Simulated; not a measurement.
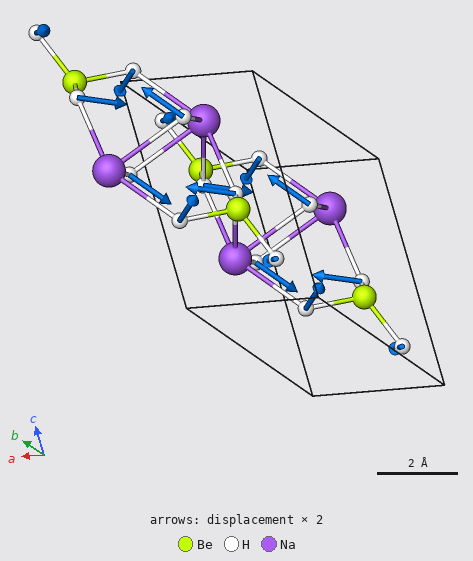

A relaxation of a crystal of NaBeH4 (a generated structure, set up in I4_1/a). The starting structure is drawn; blue arrows show the displacements (the part carried along by the change of the cell is left out), 2 times their true length.

A ball-and-stick model of the cell of the calculation, repeated 1 × 2 × 1 with one cell outlined, seen from a free direction.

The start is a swapped structure.

Level of theory: DFT, PAW plane waves, r2SCAN. (plane-wave cutoff 500 eV; k-point mesh 4 × 4 × 4; occupations methfessel paxton; smearing width 0.0176 eV; no spin polarisation; cell and atoms relaxed; force threshold 0.03 eV/Å; at most 60 steps)

Which element moves most?

Hydrogen: up to 0.66 Å, against 0.00 Å for beryllium.

What did the optimiser do to the structure, and how much energy did it gain?

The largest moves relative to the cell, 0.66 Å, are those of H atoms. Be and Na stay in place. The drawn cell changes as follows: a = b 4.841 → 3.871 Å (−20.0 %), c 6.368 → 5.668 Å (−11.0 %), α 67.7° → 70.0°, β 67.7° → 70.0°; the volume changes by −40.9 %. Among the contacts that change: H–Na 3.473 → 2.157 Å, Na–Na 3.615 → 3.147 Å, H–Na 2.331 → 1.973 Å, Be–H 1.582 → 1.387 Å. New bonds form: H–Na (3.47 → 2.16 Å). Among the angles between lasting bonds that change: Be–H–Na 120.9° → 98.8°, H–Be–H 113.5° → 125.1°, H–Be–H 107.5° → 102.3°. The space group (tolerance 0.01 Å) goes from I4_1/a (No. 88) to I4_1/amd (No. 141). The energy falls by 77.5 meV per cell of the calculation in 12 accepted moves (13 points after the start). With the target pressure of 20 GPa, the enthalpy E + pV changes by −6.499 eV per cell of the calculation. The largest force component goes from 0.53 to 0.00014 eV/Å. Pressure: −5.52 GPa at the start and 19.97 GPa at the end. At 1 point the geometry stayed and the basis and grid were re-selected for the new cell (energy shift of 4.3 meV per cell of the calculation at most each time).

The run behind this (12 atoms in its input) took 2.1 min on 2 threads of Arm Neoverse V1, with a peak memory of 0.69 GiB. Command: `dft run input.yaml --threads 2 --pin off --max-ram 2560MiB --backend cpu --events-out ev --progress --plain --runs-dir out`. The host was shared with other jobs. The program was a development build.
